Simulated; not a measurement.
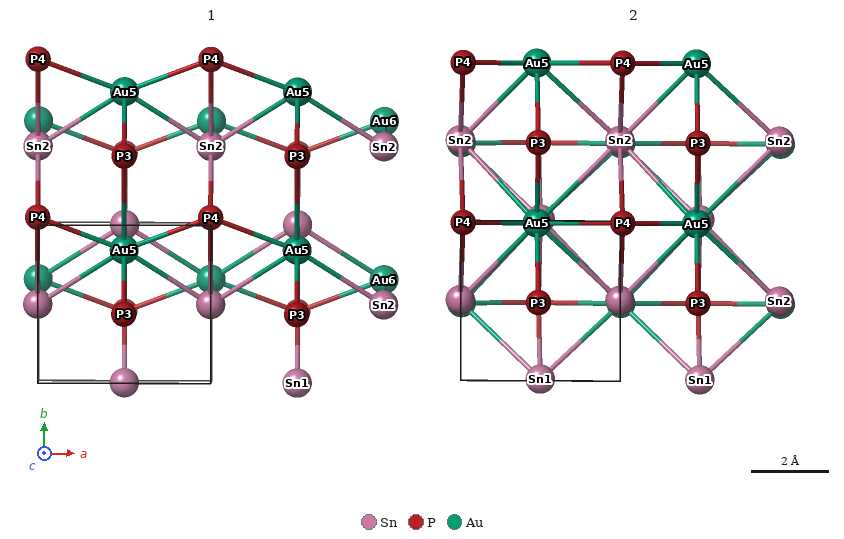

Two geometries of crystalline SnPAu (built on the LiBeP-129 type type), drawn at one scale. One is the start of a relaxation, the other its converged end. A ball-and-stick model of the cell of the calculation, repeated 2 × 2 × 1 with one cell outlined, seen along the c axis.

Method: DFT, PBEsol, plane waves, PAW. Settings: plane-wave cutoff 420 eV; k-point mesh 4 × 4 × 4; occupations fermi dirac; smearing width 0.05 eV; no spin polarisation; cell and atoms relaxed; force threshold 0.01 eV/Å; at most 120 steps.

> Which geometry has the lower energy?

Structure 1 is the relaxed one. Case: shaken. The energy falls by 139 meV per atom in 19 accepted moves (23 points after the start). The largest force component goes from 0.74 to 0.0024 eV/Å. The pressure goes from 1.28 to 0.00 GPa. The line search rejected the trial steps at points 5, 17 of the run. The SCF was repeated twice at an unchanged geometry on a basis and grid sized afresh for the cell, which shifted the energy by 0.4 meV per atom at most. The largest move relative to the cell is that of Au6, 0.67 Å along +b. Largest moves by element: Au 0.67 Å, P 0.61 Å, Sn 0.09 Å. The volume changes by +0.8 %, with a 4.159 → 4.507 Å (+8.4 %), b 4.171 → 4.124 Å (−1.1 %), c 6.943 → 6.535 Å (−5.9 %), α 91.6° → 92.8°, β 89.5° → 90.0°, γ 90.3° → 90.0°. Among the contacts that change: P3–P4 2.865 → 3.587 Å, Sn2–P4 3.297 → 2.667 Å, Sn1–Au6 3.068 → 3.678 Å, Sn1–P3 3.273 → 2.667 Å. Among the angles between lasting bonds that change: Sn1–Au6–P3 135.0° → 169.0°, Sn2–Au5–P4 136.5° → 169.0°, Sn2–Au6–P4 125.2° → 154.0°. The space group (tolerance 0.01 Å) goes from P1 (No. 1) to P2_1/m (No. 11).

Limits of the set-up: the k-point mesh is coarse for a cell with partly filled bands.

The PBEsol relaxation behind this (6 atoms in its input) took 3.5 min of wall time on 2 threads of Arm Neoverse V1, with a peak memory of 0.47 GiB. Launch command: `dft run input.yaml --threads 2 --pin off --max-ram 2211MiB --backend cpu --events-out ev --progress --plain --runs-dir out`. The host was shared with other jobs. The program was a development build.
